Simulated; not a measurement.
## C2H4Al2: molecular dynamics (part 3 of 3)

Continued. System: C2H4Al2. Method: RKS B3LYP/STO-3G. It belongs to a series of runs on one base structure; here: dynamics from the start.

Geometry of the input (Å):
```
Al -0.9440  1.4822  -0.3080
C  0.0060  -0.1161  0.0168
C  1.3350  -0.4852  0.2057
Al 0.2605  -1.8977  0.2970
H  -1.2606  1.9057  -1.7163
H  -1.5092  2.2749  0.8386
H  2.2269  0.1686  0.2029
H  -0.1145  -3.3324  0.4633
```

**Output, continued**
```
md step   234: t =   117.00 fs  T =   370.3 K (target 573.7 K)  F+E_penalty+E_count = -15145.44804829 eV  E_kin = 0.382938 eV  (20 SCF iters)
md step   235: t =   117.50 fs  T =   375.3 K (target 575.3 K)  F+E_penalty+E_count = -15145.45085321 eV  E_kin = 0.388048 eV  (20 SCF iters)
md step   236: t =   118.00 fs  T =   361.5 K (target 576.9 K)  F+E_penalty+E_count = -15145.44361296 eV  E_kin = 0.373810 eV  (20 SCF iters)
md step   237: t =   118.50 fs  T =   328.8 K (target 578.5 K)  F+E_penalty+E_count = -15145.42825401 eV  E_kin = 0.340023 eV  (20 SCF iters)
md step   238: t =   119.00 fs  T =   323.2 K (target 580.1 K)  F+E_penalty+E_count = -15145.40695286 eV  E_kin = 0.334199 eV  (20 SCF iters)
md step   239: t =   119.50 fs  T =   339.2 K (target 581.6 K)  F+E_penalty+E_count = -15145.38181772 eV  E_kin = 0.350779 eV  (20 SCF iters)
md step   240: t =   120.00 fs  T =   325.0 K (target 583.2 K)  F+E_penalty+E_count = -15145.36327107 eV  E_kin = 0.336084 eV  (20 SCF iters)
md step   241: t =   120.50 fs  T =   321.8 K (target 584.8 K)  F+E_penalty+E_count = -15145.36015767 eV  E_kin = 0.332761 eV  (14 SCF iters)
md step   242: t =   121.00 fs  T =   346.8 K (target 586.4 K)  F+E_penalty+E_count = -15145.37460898 eV  E_kin = 0.358619 eV  (13 SCF iters)
md step   243: t =   121.50 fs  T =   401.2 K (target 588.0 K)  F+E_penalty+E_count = -15145.40359799 eV  E_kin = 0.414894 eV  (20 SCF iters)
md step   244: t =   122.00 fs  T =   439.1 K (target 589.6 K)  F+E_penalty+E_count = -15145.43443443 eV  E_kin = 0.454047 eV  (20 SCF iters)
md step   245: t =   122.50 fs  T =   469.3 K (target 591.2 K)  F+E_penalty+E_count = -15145.46078917 eV  E_kin = 0.485288 eV  (20 SCF iters)
md step   246: t =   123.00 fs  T =   521.4 K (target 592.8 K)  F+E_penalty+E_count = -15145.47930070 eV  E_kin = 0.539160 eV  (20 SCF iters)
md step   247: t =   123.50 fs  T =   524.5 K (target 594.4 K)  F+E_penalty+E_count = -15145.48335451 eV  E_kin = 0.542345 eV  (20 SCF iters)
md step   248: t =   124.00 fs  T =   499.2 K (target 596.0 K)  F+E_penalty+E_count = -15145.47018170 eV  E_kin = 0.516207 eV  (20 SCF iters)
md step   249: t =   124.50 fs  T =   478.2 K (target 597.6 K)  F+E_penalty+E_count = -15145.44360541 eV  E_kin = 0.494521 eV  (20 SCF iters)
these checks for a lower state are left out or cut short: stability, starts, cluster_reference, orbital_swaps, neighbouring_geometries, increment
425 factors; integrals over basis functions are off by at most 1.7e-5 eV
mean field -15145.41541221 eV, -556.5837504675 hartree, gradient 8.9e-7 eV, S^2 0.000000; 0 other end points of the search recorded, 0 dependent functions left out
the calculation of the forces begins
reference -15145.41561066 eV, -556.5837577602 hartree; 21, 21 occupied and 11, 11 virtual orbitals, 425 factors
md step   250: t =   125.00 fs  T =   411.5 K (target 599.2 K)  F+E_penalty+E_count = -15145.41541221 eV  E_kin = 0.425530 eV  (20 SCF iters)
```

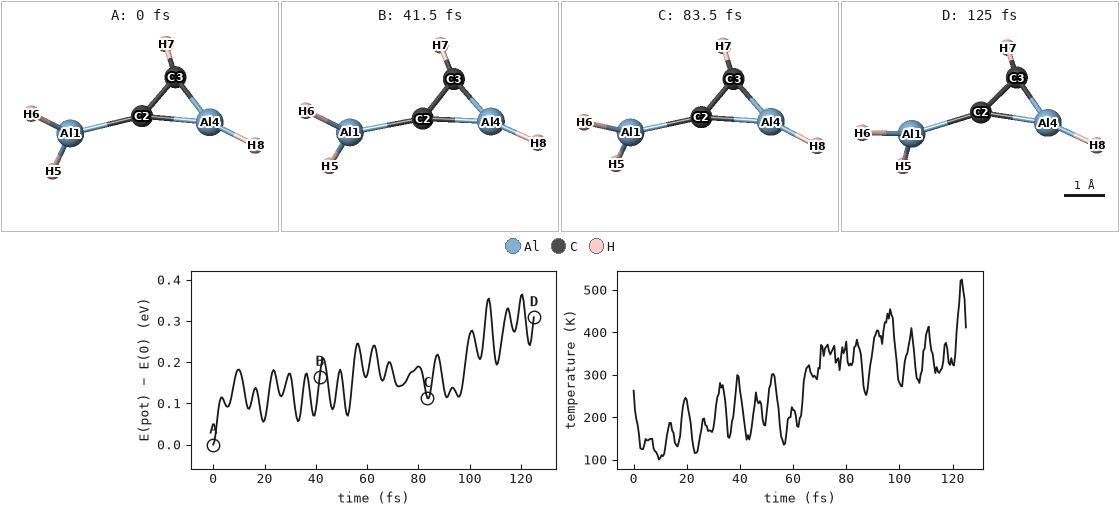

*Frames of the molecular dynamics (ball-and-stick, seen at a tilt) above the curves, on which the letters mark them.*

The trajectory kept here has 251 frames over 125 fs. The temperature starts at 262 K, ranges from 100 to 524 K and averages 349 K over the second half. The potential energy ends 0.309 eV above its first value. After an unweighted best fit of the last frame on the first, the root-mean-square displacement is 0.21 Å, and H6 has moved furthest (0.37 Å).

```
Total energy: -15145.41561066 eV, -556.5837577602 hartree
Atom 0 at    -1.289596     1.187212    -0.242911 Å, force    -1.028449     0.571449    -0.001512 eV/Å
Atom 1 at    -0.059794    -0.187315     0.084146 Å, force     0.493705     0.805399     0.448679 eV/Å
Atom 2 at     1.294943    -0.280849     0.473457 Å, force     0.455719     2.821277     0.587686 eV/Å
Atom 3 at     0.727681    -1.741041    -0.253538 Å, force     0.144560    -3.816459    -0.883901 eV/Å
Atom 4 at    -1.021637     2.010749    -1.457439 Å, force     0.230732     0.139853    -0.281761 eV/Å
Atom 5 at    -2.666317     1.517683     0.358025 Å, force     0.732696    -0.470847     0.137718 eV/Å
Atom 6 at     1.954642     0.580016     0.843742 Å, force    -0.849357    -1.118736    -0.195993 eV/Å
Atom 7 at     0.891358    -3.222749    -0.663416 Å, force    -0.179605     1.068065     0.189084 eV/Å
Dipole moment:     0.017955    -0.294675    -0.034882 e Å
Checks for a lower state left out: stability, starts, cluster_reference, orbital_swaps, neighbouring_geometries, increment
```

**Trajectory as extended XYZ (Å, eV, eV/Å), 12 of the 251 frames kept, from step=0 to step=250**
```
8
Properties=species:S:1:pos:R:3:forces:R:3 step=0 time_fs=0.0 energy=-15145.72442 temperature=262.5
Al   -0.9440    1.4822   -0.3080   -0.0096  -0.0102   0.0030
C     0.0060   -0.1161    0.0168    0.0033   0.0091  -0.0018
C     1.3350   -0.4852    0.2057    0.0007  -0.0052  -0.0026
Al    0.2605   -1.8977    0.2970    0.0025   0.0010   0.0008
H    -1.2606    1.9057   -1.7163    0.0037   0.0024  -0.0009
H    -1.5092    2.2749    0.8386    0.0015   0.0043  -0.0002
H     2.2269    0.1686    0.2029   -0.0021  -0.0016   0.0014
H    -0.1145   -3.3324    0.4633    0.0001   0.0002   0.0002
8
Properties=species:S:1:pos:R:3:forces:R:3 step=23 time_fs=11.5 energy=-15145.57041 temperature=113.7
Al   -0.9231    1.4592   -0.3100   -0.6589   0.4468  -0.9428
C    -0.0331   -0.1244    0.0357    0.2058  -0.0352  -0.5142
C     1.3023   -0.4468    0.2069   -0.4356  -0.8732   0.5402
Al    0.2782   -1.8863    0.2654   -0.2173  -1.2681  -0.0472
H    -1.3425    1.9986   -1.6648    0.3596  -0.3198   0.0631
H    -1.5038    2.1936    0.8023   -0.3720   0.6381   1.0530
H     2.1453    0.2121    0.3141    0.9534   0.7718  -0.1803
H    -0.0891   -3.3626    0.3265    0.1650   0.6395   0.0283
8
Properties=species:S:1:pos:R:3:forces:R:3 step=45 time_fs=22.5 energy=-15145.56400 temperature=129.1
Al   -0.9484    1.4729   -0.2992    0.2122  -0.0208  -1.9268
C    -0.0594   -0.1261    0.0087    1.1024  -0.6267   0.2487
C     1.3060   -0.4019    0.2462   -1.5157  -0.5135  -0.5032
Al    0.3147   -1.8878    0.2271   -0.0687  -0.5931  -0.0384
H    -1.1318    1.9868   -1.7432   -0.0142  -0.1838   0.8117
H    -1.4463    2.1687    0.8626   -0.6625   0.8993   1.0604
H     2.1088    0.3312    0.1950    0.6612   0.3027   0.2434
H    -0.0559   -3.3720    0.2065    0.2854   0.7358   0.1042
8
Properties=species:S:1:pos:R:3:forces:R:3 step=68 time_fs=34.0 energy=-15145.65010 temperature=258.0
Al   -0.9708    1.4898   -0.2975    0.0501  -0.0475  -0.8662
C    -0.0523   -0.1477   -0.0037   -0.7704   1.2307  -0.1959
C     1.2876   -0.3574    0.2576    0.5501  -0.6009   0.2385
Al    0.3631   -1.8819    0.1917    0.2360  -1.2481  -0.1665
H    -1.0912    2.0603   -1.7216    0.0323  -0.2515   0.6632
H    -1.6028    2.2227    0.8376   -0.1429   0.1455   0.2073
H     2.1003    0.3877    0.3638   -0.0831  -0.0324  -0.0374
H     0.1268   -3.3926    0.1091    0.1280   0.8041   0.1571
8
Properties=species:S:1:pos:R:3:forces:R:3 step=91 time_fs=45.5 energy=-15145.61393 temperature=227.2
Al   -1.0020    1.5115   -0.2978   -0.7881   0.6323   0.9021
C    -0.0708   -0.1146   -0.0169    1.2668  -0.5058  -0.0131
C     1.3001   -0.3403    0.2677   -0.7541   0.6587   0.3952
Al    0.4204   -1.8806    0.1355   -0.1040   0.7137  -0.1497
H    -1.1722    2.1820   -1.6264    0.1852  -0.1756  -0.2886
H    -1.7420    2.2668    0.8371    0.5226  -0.6272  -0.4903
H     2.0653    0.4422    0.5118   -0.2475  -0.4448  -0.3610
H     0.2846   -3.3555    0.1309   -0.0809  -0.2513   0.0054
8
Properties=species:S:1:pos:R:3:forces:R:3 step=114 time_fs=57.0 energy=-15145.48922 temperature=138.2
Al   -1.0498    1.5252   -0.2940   -0.3563  -0.6902   2.2995
C    -0.0455   -0.1126   -0.0289   -0.9058   0.6818  -0.3368
C     1.2715   -0.3392    0.3047    1.8543   0.7660  -0.1505
Al    0.4646   -1.8685    0.0714   -0.6154   0.1368   0.1743
H    -1.1870    2.1461   -1.6240   -0.0917   0.3386  -0.5906
H    -1.8080    2.0949    0.9931    0.7840  -0.4704  -1.5096
H     2.1271    0.3682    0.4013   -0.4883   0.0463   0.2243
H     0.4099   -3.3230    0.1689   -0.1809  -0.8088  -0.1107
8
Properties=species:S:1:pos:R:3:forces:R:3 step=136 time_fs=68.0 energy=-15145.53044 temperature=298.1
Al   -1.0895    1.5004   -0.2948    0.5987  -1.2158   1.1597
C    -0.0536   -0.1267   -0.0454    1.6084   0.3957   0.4743
C     1.3294   -0.3292    0.3337   -1.7047   1.1127  -0.4915
Al    0.4999   -1.8609    0.0261   -0.0694   1.2185   0.0715
H    -1.0182    2.1206   -1.6362   -0.2131   0.4106  -0.4279
H    -1.8787    2.0389    0.9028    0.1884  -0.0667  -0.6257
H     2.0721    0.4767    0.5639   -0.2889  -0.4468  -0.0570
H     0.4262   -3.2933   -0.0565   -0.1195  -1.4082  -0.1034
8
Properties=species:S:1:pos:R:3:forces:R:3 step=159 time_fs=79.5 energy=-15145.53638 temperature=359.2
Al   -1.1206    1.4403   -0.2612    0.9386  -0.5867  -0.9912
C    -0.0091   -0.1055   -0.0316   -2.7704   0.6780  -0.6045
C     1.2754   -0.2370    0.3457    2.1489  -1.1852   1.0596
Al    0.5525   -1.8462   -0.0187    0.3395   2.0443   0.0754
H    -1.0078    2.1488   -1.5840   -0.0011   0.0135  -0.0326
H    -2.1195    1.9804    0.6578   -0.6471   0.1633   0.8508
H     1.9718    0.5254    0.7439    0.0628   0.0635  -0.2339
H     0.4578   -3.2636   -0.2722   -0.0711  -1.1907  -0.1236
8
Properties=species:S:1:pos:R:3:forces:R:3 step=182 time_fs=91.0 energy=-15145.61015 temperature=393.9
Al   -1.1549    1.3754   -0.2453   -0.5233   1.0786  -1.4127
C    -0.0634   -0.0941   -0.0160    1.8228  -1.1014   0.7843
C     1.2844   -0.2441    0.4050   -1.3074  -0.0635  -0.7348
Al    0.5966   -1.8010   -0.0848   -0.2292   0.3383   0.0194
H    -0.9564    2.1813   -1.5440   -0.0477  -0.2985   0.6525
H    -2.3607    1.7267    0.5630   -0.0575  -0.0428   0.3591
H     1.9718    0.5560    0.6826    0.3513   0.3422   0.3612
H     0.5704   -3.2520   -0.3810   -0.0089  -0.2529  -0.0288
8
Properties=species:S:1:pos:R:3:forces:R:3 step=205 time_fs=102.5 energy=-15145.48490 temperature=344.7
Al   -1.2097    1.3321   -0.2709    0.1192  -0.5316   0.3079
C    -0.0469   -0.1291    0.0562   -0.0240   0.9623  -0.3908
C     1.2942   -0.2224    0.4449   -0.9020  -0.8582  -0.0449
Al    0.6235   -1.7772   -0.1662    0.8815  -1.4731   0.0105
H    -0.7940    2.1537   -1.4901   -0.5630   0.0186   0.4622
H    -2.4371    1.4045    0.6410    0.2865   0.4187  -0.5976
H     1.8779    0.5968    0.8850    0.3841   0.1478  -0.0027
H     0.7635   -3.2943   -0.5072   -0.1823   1.3155   0.2553
8
Properties=species:S:1:pos:R:3:forces:R:3 step=227 time_fs=113.5 energy=-15145.42695 temperature=304.1
Al   -1.2418    1.2396   -0.2726   -1.1490   1.6067   0.3468
C    -0.0457   -0.1085    0.1028   -0.4203  -0.8784  -0.8179
C     1.2711   -0.2122    0.4665    1.0874  -0.5857   0.4242
Al    0.6515   -1.7725   -0.2254    0.8415  -0.8898   0.3571
H    -0.9329    2.1910   -1.4107   -0.0496  -0.3056   0.0127
H    -2.5212    1.5559    0.5162    0.4972  -0.3831  -0.3127
H     1.9137    0.5931    0.9129   -0.3241  -0.3617  -0.2699
H     0.9394   -3.3049   -0.5469   -0.4831   1.7976   0.2595
8
Properties=species:S:1:pos:R:3:forces:R:3 step=250 time_fs=125.0 energy=-15145.41541 temperature=411.5
Al   -1.2896    1.1872   -0.2429   -1.0284   0.5714  -0.0015
C    -0.0598   -0.1873    0.0841    0.4937   0.8054   0.4487
C     1.2949   -0.2808    0.4735    0.4557   2.8213   0.5877
Al    0.7277   -1.7410   -0.2535    0.1446  -3.8165  -0.8839
H    -1.0216    2.0107   -1.4574    0.2307   0.1399  -0.2818
H    -2.6663    1.5177    0.3580    0.7327  -0.4708   0.1377
H     1.9546    0.5800    0.8437   -0.8494  -1.1187  -0.1960
H     0.8914   -3.2227   -0.6634   -0.1796   1.0681   0.1891
```

Timing: the B3LYP/STO-3G dynamics run behind this (8 atoms in its input) took 4.4 min of wall time on one thread of Arm Neoverse V1, with a peak memory of 0.079 GiB. Launch command: `dft run input.yaml --threads 1 --pin off --max-ram 2048MiB --backend cpu --events-out ev --progress --plain --runs-dir out`. The host was shared with other jobs. The program was a development build.
